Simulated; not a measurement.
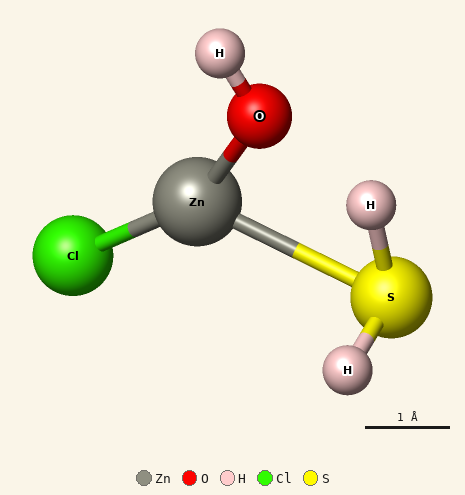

The input geometry (ball-and-stick view, seen at a tilt). Sticks mark near contacts. Bond lengths as drawn: Cl–Zn 2.13 Å, H–O 0.97 Å, H–S 1.36 to 1.41 Å, O–Zn 1.84 Å and S–Zn 2.62 Å.

**Molecular dynamics of ZnH₃SClO (part 1 of 3)**

- system: ZnH₃SClO
- method: RKS PBE/def2-SVP

It belongs to a series of runs on one base structure; here: dynamics from the highest image of the converged band.

### Log
```
Engine: dft, aarch64-unknown-linux-gnu
Functional definition: PBE
  parameter kappa = 0.804
  parameter beta = 0.06672455060314922
  exchange = pbe_x(kappa = kappa, mu = beta*pi^2/3)
  correlation = pbe_c(beta = beta)
1075 factors; their error is unknown
mean field evaluation 1: about -73831.4847 eV, gradient 7.3e1 eV
mean field evaluation 2: about -73732.6676 eV, gradient 2.0e2 eV
mean field evaluation 4: about -73839.6083 eV, gradient 2.2e1 eV
mean field evaluation 8: about -73840.3817 eV, gradient 8.8e-2 eV
mean field evaluation 16: about -73840.3290 eV, gradient 6.4e-5 eV
mean field -73840.32897960 eV, -2713.5820392278 hartree, gradient 6.4e-5 eV, S^2 0.000000; 0 other end points of the search recorded, 0 dependent functions left out
the calculation of the forces begins
reference -73840.32902181 eV, -2713.5820407788 hartree; 37, 37 occupied and 59, 59 virtual orbitals, 1075 factors
md step     0: t =     0.00 fs  T =   300.0 K  F+E_penalty+E_count = -73840.32897960 eV  E_kin = 0.193890 eV  conserved = -73840.13508961 eV  (27 SCF iters)
these checks for a lower state are left out or cut short: starts, cluster_reference, orbital_swaps, neighbouring_geometries, increment
1075 factors; their error is unknown
mean field -73840.32463659 eV, -2713.5818796250 hartree, gradient 8.2e-5 eV, S^2 0.000000; 0 other end points of the search recorded, 0 dependent functions left out
the calculation of the forces begins
reference -73840.32467885 eV, -2713.5818811780 hartree; 37, 37 occupied and 59, 59 virtual orbitals, 1075 factors
md step     1: t =     0.50 fs  T =   293.5 K  F+E_penalty+E_count = -73840.32463659 eV  E_kin = 0.189687 eV  conserved = -73840.13494998 eV  (26 SCF iters)
[... from here on the SCF iterations and repeated set-up lines of each step are left out, up to the last step ...]
md step     2: t =     1.00 fs  T =   276.4 K  F+E_penalty+E_count = -73840.31333194 eV  E_kin = 0.178664 eV  conserved = -73840.13466758 eV  (26 SCF iters)
md step     3: t =     1.50 fs  T =   255.3 K  F+E_penalty+E_count = -73840.29939620 eV  E_kin = 0.165029 eV  conserved = -73840.13436729 eV  (26 SCF iters)
md step     4: t =     2.00 fs  T =   237.3 K  F+E_penalty+E_count = -73840.28752847 eV  E_kin = 0.153381 eV  conserved = -73840.13414751 eV  (24 SCF iters)
md step     5: t =     2.50 fs  T =   227.7 K  F+E_penalty+E_count = -73840.28120851 eV  E_kin = 0.147144 eV  conserved = -73840.13406464 eV  (25 SCF iters)
md step     6: t =     3.00 fs  T =   228.4 K  F+E_penalty+E_count = -73840.28175413 eV  E_kin = 0.147618 eV  conserved = -73840.13413564 eV  (26 SCF iters)
md step     7: t =     3.50 fs  T =   237.8 K  F+E_penalty+E_count = -73840.28803485 eV  E_kin = 0.153695 eV  conserved = -73840.13433985 eV  (26 SCF iters)
md step     8: t =     4.00 fs  T =   251.0 K  F+E_penalty+E_count = -73840.29682414 eV  E_kin = 0.162208 eV  conserved = -73840.13461656 eV  (26 SCF iters)
md step     9: t =     4.50 fs  T =   261.4 K  F+E_penalty+E_count = -73840.30381018 eV  E_kin = 0.168945 eV  conserved = -73840.13486504 eV  (26 SCF iters)
md step    10: t =     5.00 fs  T =   263.4 K  F+E_penalty+E_count = -73840.30520770 eV  E_kin = 0.170240 eV  conserved = -73840.13496753 eV  (26 SCF iters)
md step    11: t =     5.50 fs  T =   254.9 K  F+E_penalty+E_count = -73840.29956812 eV  E_kin = 0.164720 eV  conserved = -73840.13484764 eV  (26 SCF iters)
md step    12: t =     6.00 fs  T =   238.8 K  F+E_penalty+E_count = -73840.28886920 eV  E_kin = 0.154324 eV  conserved = -73840.13454544 eV  (26 SCF iters)
md step    13: t =     6.50 fs  T =   222.1 K  F+E_penalty+E_count = -73840.27779874 eV  E_kin = 0.143561 eV  conserved = -73840.13423764 eV  (26 SCF iters)
md step    14: t =     7.00 fs  T =   211.9 K  F+E_penalty+E_count = -73840.27105553 eV  E_kin = 0.136925 eV  conserved = -73840.13413082 eV  (27 SCF iters)
md step    15: t =     7.50 fs  T =   210.4 K  F+E_penalty+E_count = -73840.27028803 eV  E_kin = 0.135997 eV  conserved = -73840.13429134 eV  (28 SCF iters)
md step    16: t =     8.00 fs  T =   214.3 K  F+E_penalty+E_count = -73840.27311162 eV  E_kin = 0.138524 eV  conserved = -73840.13458722 eV  (28 SCF iters)
md step    17: t =     8.50 fs  T =   217.0 K  F+E_penalty+E_count = -73840.27502816 eV  E_kin = 0.140219 eV  conserved = -73840.13480914 eV  (28 SCF iters)
md step    18: t =     9.00 fs  T =   213.1 K  F+E_penalty+E_count = -73840.27253488 eV  E_kin = 0.137700 eV  conserved = -73840.13483500 eV  (28 SCF iters)
md step    19: t =     9.50 fs  T =   201.7 K  F+E_penalty+E_count = -73840.26504752 eV  E_kin = 0.130366 eV  conserved = -73840.13468148 eV  (28 SCF iters)
md step    20: t =    10.00 fs  T =   186.2 K  F+E_penalty+E_count = -73840.25476621 eV  E_kin = 0.120317 eV  conserved = -73840.13444876 eV  (28 SCF iters)
md step    21: t =    10.50 fs  T =   171.7 K  F+E_penalty+E_count = -73840.24520894 eV  E_kin = 0.110965 eV  conserved = -73840.13424345 eV  (28 SCF iters)
md step    22: t =    11.00 fs  T =   163.1 K  F+E_penalty+E_count = -73840.23955527 eV  E_kin = 0.105419 eV  conserved = -73840.13413592 eV  (28 SCF iters)
md step    23: t =    11.50 fs  T =   163.0 K  F+E_penalty+E_count = -73840.23949552 eV  E_kin = 0.105342 eV  conserved = -73840.13415345 eV  (27 SCF iters)
md step    24: t =    12.00 fs  T =   170.9 K  F+E_penalty+E_count = -73840.24474612 eV  E_kin = 0.110456 eV  conserved = -73840.13429034 eV  (27 SCF iters)
md step    25: t =    12.50 fs  T =   183.5 K  F+E_penalty+E_count = -73840.25313096 eV  E_kin = 0.118618 eV  conserved = -73840.13451260 eV  (28 SCF iters)
md step    26: t =    13.00 fs  T =   195.6 K  F+E_penalty+E_count = -73840.26114645 eV  E_kin = 0.126388 eV  conserved = -73840.13475807 eV  (28 SCF iters)
md step    27: t =    13.50 fs  T =   201.2 K  F+E_penalty+E_count = -73840.26499987 eV  E_kin = 0.130065 eV  conserved = -73840.13493483 eV  (27 SCF iters)
md step    28: t =    14.00 fs  T =   196.7 K  F+E_penalty+E_count = -73840.26207891 eV  E_kin = 0.127137 eV  conserved = -73840.13494240 eV  (28 SCF iters)
md step    29: t =    14.50 fs  T =   182.2 K  F+E_penalty+E_count = -73840.25248069 eV  E_kin = 0.117754 eV  conserved = -73840.13472682 eV  (28 SCF iters)
md step    30: t =    15.00 fs  T =   163.1 K  F+E_penalty+E_count = -73840.23973299 eV  E_kin = 0.105381 eV  conserved = -73840.13435195 eV  (27 SCF iters)
md step    31: t =    15.50 fs  T =   148.0 K  F+E_penalty+E_count = -73840.22969484 eV  E_kin = 0.095682 eV  conserved = -73840.13401275 eV  (28 SCF iters)
md step    32: t =    16.00 fs  T =   144.9 K  F+E_penalty+E_count = -73840.22756421 eV  E_kin = 0.093641 eV  conserved = -73840.13392320 eV  (27 SCF iters)
md step    33: t =    16.50 fs  T =   155.6 K  F+E_penalty+E_count = -73840.23470070 eV  E_kin = 0.100556 eV  conserved = -73840.13414494 eV  (28 SCF iters)
md step    34: t =    17.00 fs  T =   175.1 K  F+E_penalty+E_count = -73840.24772527 eV  E_kin = 0.113193 eV  conserved = -73840.13453237 eV  (28 SCF iters)
md step    35: t =    17.50 fs  T =   194.7 K  F+E_penalty+E_count = -73840.26066822 eV  E_kin = 0.125810 eV  conserved = -73840.13485812 eV  (28 SCF iters)
md step    36: t =    18.00 fs  T =   206.4 K  F+E_penalty+E_count = -73840.26838432 eV  E_kin = 0.133406 eV  conserved = -73840.13497814 eV  (26 SCF iters)
md step    37: t =    18.50 fs  T =   207.2 K  F+E_penalty+E_count = -73840.26882198 eV  E_kin = 0.133934 eV  conserved = -73840.13488787 eV  (26 SCF iters)
md step    38: t =    19.00 fs  T =   198.9 K  F+E_penalty+E_count = -73840.26321911 eV  E_kin = 0.128547 eV  conserved = -73840.13467191 eV  (26 SCF iters)
md step    39: t =    19.50 fs  T =   186.4 K  F+E_penalty+E_count = -73840.25487242 eV  E_kin = 0.120440 eV  conserved = -73840.13443234 eV  (26 SCF iters)
md step    40: t =    20.00 fs  T =   175.3 K  F+E_penalty+E_count = -73840.24754278 eV  E_kin = 0.113294 eV  conserved = -73840.13424847 eV  (26 SCF iters)
md step    41: t =    20.50 fs  T =   170.2 K  F+E_penalty+E_count = -73840.24415858 eV  E_kin = 0.109991 eV  conserved = -73840.13416799 eV  (27 SCF iters)
md step    42: t =    21.00 fs  T =   173.0 K  F+E_penalty+E_count = -73840.24600910 eV  E_kin = 0.111798 eV  conserved = -73840.13421103 eV  (26 SCF iters)
md step    43: t =    21.50 fs  T =   182.6 K  F+E_penalty+E_count = -73840.25241443 eV  E_kin = 0.118046 eV  conserved = -73840.13436846 eV  (26 SCF iters)
md step    44: t =    22.00 fs  T =   195.4 K  F+E_penalty+E_count = -73840.26090035 eV  E_kin = 0.126306 eV  conserved = -73840.13459433 eV  (26 SCF iters)
md step    45: t =    22.50 fs  T =   206.1 K  F+E_penalty+E_count = -73840.26798388 eV  E_kin = 0.133185 eV  conserved = -73840.13479921 eV  (26 SCF iters)
md step    46: t =    23.00 fs  T =   210.0 K  F+E_penalty+E_count = -73840.27060484 eV  E_kin = 0.135734 eV  conserved = -73840.13487084 eV  (25 SCF iters)
md step    47: t =    23.50 fs  T =   205.9 K  F+E_penalty+E_count = -73840.26783158 eV  E_kin = 0.133095 eV  conserved = -73840.13473673 eV  (25 SCF iters)
md step    48: t =    24.00 fs  T =   197.2 K  F+E_penalty+E_count = -73840.26186773 eV  E_kin = 0.127423 eV  conserved = -73840.13444470 eV  (25 SCF iters)
md step    49: t =    24.50 fs  T =   190.4 K  F+E_penalty+E_count = -73840.25720948 eV  E_kin = 0.123030 eV  conserved = -73840.13417946 eV  (26 SCF iters)
md step    50: t =    25.00 fs  T =   191.4 K  F+E_penalty+E_count = -73840.25783891 eV  E_kin = 0.123696 eV  conserved = -73840.13414314 eV  (25 SCF iters)
md step    51: t =    25.50 fs  T =   201.0 K  F+E_penalty+E_count = -73840.26425983 eV  E_kin = 0.129882 eV  conserved = -73840.13437762 eV  (26 SCF iters)
md step    52: t =    26.00 fs  T =   213.8 K  F+E_penalty+E_count = -73840.27289620 eV  E_kin = 0.138175 eV  conserved = -73840.13472145 eV  (26 SCF iters)
md step    53: t =    26.50 fs  T =   222.1 K  F+E_penalty+E_count = -73840.27846389 eV  E_kin = 0.143512 eV  conserved = -73840.13495148 eV  (25 SCF iters)
md step    54: t =    27.00 fs  T =   220.3 K  F+E_penalty+E_count = -73840.27731185 eV  E_kin = 0.142363 eV  conserved = -73840.13494924 eV  (26 SCF iters)
md step    55: t =    27.50 fs  T =   208.2 K  F+E_penalty+E_count = -73840.26929818 eV  E_kin = 0.134554 eV  conserved = -73840.13474387 eV  (25 SCF iters)
md step    56: t =    28.00 fs  T =   190.3 K  F+E_penalty+E_count = -73840.25745844 eV  E_kin = 0.123009 eV  conserved = -73840.13444960 eV  (26 SCF iters)
md step    57: t =    28.50 fs  T =   173.5 K  F+E_penalty+E_count = -73840.24630820 eV  E_kin = 0.112121 eV  conserved = -73840.13418689 eV  (25 SCF iters)
md step    58: t =    29.00 fs  T =   163.9 K  F+E_penalty+E_count = -73840.23994871 eV  E_kin = 0.105907 eV  conserved = -73840.13404183 eV  (26 SCF iters)
md step    59: t =    29.50 fs  T =   165.0 K  F+E_penalty+E_count = -73840.24066650 eV  E_kin = 0.106611 eV  conserved = -73840.13405600 eV  (26 SCF iters)
md step    60: t =    30.00 fs  T =   176.4 K  F+E_penalty+E_count = -73840.24823603 eV  E_kin = 0.114007 eV  conserved = -73840.13422931 eV  (26 SCF iters)
md step    61: t =    30.50 fs  T =   194.0 K  F+E_penalty+E_count = -73840.25992449 eV  E_kin = 0.125405 eV  conserved = -73840.13451969 eV  (26 SCF iters)
md step    62: t =    31.00 fs  T =   211.0 K  F+E_penalty+E_count = -73840.27120539 eV  E_kin = 0.136366 eV  conserved = -73840.13483895 eV  (26 SCF iters)
md step    63: t =    31.50 fs  T =   219.9 K  F+E_penalty+E_count = -73840.27720330 eV  E_kin = 0.142143 eV  conserved = -73840.13506037 eV  (28 SCF iters)
md step    64: t =    32.00 fs  T =   216.1 K  F+E_penalty+E_count = -73840.27469546 eV  E_kin = 0.139637 eV  conserved = -73840.13505807 eV  (26 SCF iters)
md step    65: t =    32.50 fs  T =   199.9 K  F+E_penalty+E_count = -73840.26399390 eV  E_kin = 0.129205 eV  conserved = -73840.13478857 eV  (26 SCF iters)
md step    66: t =    33.00 fs  T =   178.1 K  F+E_penalty+E_count = -73840.24946777 eV  E_kin = 0.115099 eV  conserved = -73840.13436864 eV  (26 SCF iters)
md step    67: t =    33.50 fs  T =   160.3 K  F+E_penalty+E_count = -73840.23765391 eV  E_kin = 0.103608 eV  conserved = -73840.13404585 eV  (26 SCF iters)
md step    68: t =    34.00 fs  T =   153.9 K  F+E_penalty+E_count = -73840.23351488 eV  E_kin = 0.099490 eV  conserved = -73840.13402484 eV  (26 SCF iters)
md step    69: t =    34.50 fs  T =   159.5 K  F+E_penalty+E_count = -73840.23740651 eV  E_kin = 0.103111 eV  conserved = -73840.13429575 eV  (26 SCF iters)
md step    70: t =    35.00 fs  T =   171.1 K  F+E_penalty+E_count = -73840.24520942 eV  E_kin = 0.110557 eV  conserved = -73840.13465256 eV  (26 SCF iters)
md step    71: t =    35.50 fs  T =   180.2 K  F+E_penalty+E_count = -73840.25136254 eV  E_kin = 0.116485 eV  conserved = -73840.13487755 eV  (26 SCF iters)
md step    72: t =    36.00 fs  T =   181.5 K  F+E_penalty+E_count = -73840.25217672 eV  E_kin = 0.117291 eV  conserved = -73840.13488584 eV  (26 SCF iters)
md step    73: t =    36.50 fs  T =   174.1 K  F+E_penalty+E_count = -73840.24725878 eV  E_kin = 0.112533 eV  conserved = -73840.13472617 eV  (26 SCF iters)
md step    74: t =    37.00 fs  T =   161.5 K  F+E_penalty+E_count = -73840.23889116 eV  E_kin = 0.104388 eV  conserved = -73840.13450345 eV  (26 SCF iters)
md step    75: t =    37.50 fs  T =   148.7 K  F+E_penalty+E_count = -73840.23044786 eV  E_kin = 0.096134 eV  conserved = -73840.13431423 eV  (26 SCF iters)
md step    76: t =    38.00 fs  T =   140.2 K  F+E_penalty+E_count = -73840.22485770 eV  E_kin = 0.090637 eV  conserved = -73840.13422079 eV  (26 SCF iters)
md step    77: t =    38.50 fs  T =   138.2 K  F+E_penalty+E_count = -73840.22357160 eV  E_kin = 0.089321 eV  conserved = -73840.13425010 eV  (25 SCF iters)
md step    78: t =    39.00 fs  T =   141.9 K  F+E_penalty+E_count = -73840.22610747 eV  E_kin = 0.091712 eV  conserved = -73840.13439593 eV  (26 SCF iters)
md step    79: t =    39.50 fs  T =   147.8 K  F+E_penalty+E_count = -73840.23016805 eV  E_kin = 0.095553 eV  conserved = -73840.13461467 eV  (26 SCF iters)
md step    80: t =    40.00 fs  T =   151.0 K  F+E_penalty+E_count = -73840.23238377 eV  E_kin = 0.097564 eV  conserved = -73840.13482017 eV  (26 SCF iters)
md step    81: t =    40.50 fs  T =   146.7 K  F+E_penalty+E_count = -73840.22970563 eV  E_kin = 0.094807 eV  conserved = -73840.13489847 eV  (26 SCF iters)
md step    82: t =    41.00 fs  T =   133.7 K  F+E_penalty+E_count = -73840.22116425 eV  E_kin = 0.086404 eV  conserved = -73840.13476037 eV  (26 SCF iters)
md step    83: t =    41.50 fs  T =   115.6 K  F+E_penalty+E_count = -73840.20914073 eV  E_kin = 0.074714 eV  conserved = -73840.13442627 eV  (26 SCF iters)
md step    84: t =    42.00 fs  T =   100.3 K  F+E_penalty+E_count = -73840.19891273 eV  E_kin = 0.064842 eV  conserved = -73840.13407069 eV  (26 SCF iters)
md step    85: t =    42.50 fs  T =    95.9 K  F+E_penalty+E_count = -73840.19593675 eV  E_kin = 0.062002 eV  conserved = -73840.13393460 eV  (28 SCF iters)
md step    86: t =    43.00 fs  T =   105.4 K  F+E_penalty+E_count = -73840.20226085 eV  E_kin = 0.068129 eV  conserved = -73840.13413191 eV  (25 SCF iters)
md step    87: t =    43.50 fs  T =   124.3 K  F+E_penalty+E_count = -73840.21486484 eV  E_kin = 0.080323 eV  conserved = -73840.13454154 eV  (26 SCF iters)
md step    88: t =    44.00 fs  T =   143.2 K  F+E_penalty+E_count = -73840.22744478 eV  E_kin = 0.092532 eV  conserved = -73840.13491248 eV  (26 SCF iters)
md step    89: t =    44.50 fs  T =   153.3 K  F+E_penalty+E_count = -73840.23416377 eV  E_kin = 0.099105 eV  conserved = -73840.13505830 eV  (26 SCF iters)
md step    90: t =    45.00 fs  T =   151.0 K  F+E_penalty+E_count = -73840.23254867 eV  E_kin = 0.097598 eV  conserved = -73840.13495069 eV  (26 SCF iters)
md step    91: t =    45.50 fs  T =   138.3 K  F+E_penalty+E_count = -73840.22406062 eV  E_kin = 0.089381 eV  conserved = -73840.13467938 eV  (26 SCF iters)
md step    92: t =    46.00 fs  T =   121.4 K  F+E_penalty+E_count = -73840.21280796 eV  E_kin = 0.078439 eV  conserved = -73840.13436936 eV  (26 SCF iters)
md step    93: t =    46.50 fs  T =   107.5 K  F+E_penalty+E_count = -73840.20360661 eV  E_kin = 0.069479 eV  conserved = -73840.13412754 eV  (25 SCF iters)
md step    94: t =    47.00 fs  T =   102.5 K  F+E_penalty+E_count = -73840.20025984 eV  E_kin = 0.066237 eV  conserved = -73840.13402286 eV  (26 SCF iters)
md step    95: t =    47.50 fs  T =   108.8 K  F+E_penalty+E_count = -73840.20441534 eV  E_kin = 0.070330 eV  conserved = -73840.13408492 eV  (26 SCF iters)
md step    96: t =    48.00 fs  T =   125.0 K  F+E_penalty+E_count = -73840.21508635 eV  E_kin = 0.080787 eV  conserved = -73840.13429952 eV  (26 SCF iters)
```

Run time: the PBE/def2-SVP dynamics run behind this (7 atoms in its input) took 5.3 min (wall time) on 2 threads of Arm Neoverse V1, with a peak memory of 0.14 GiB. The command was `dft run input.yaml --threads 2 --pin off --max-ram 3072MiB --backend cpu --events-out ev --progress --plain --runs-dir out`. The host was shared, so the time is rough. The program was a development build.
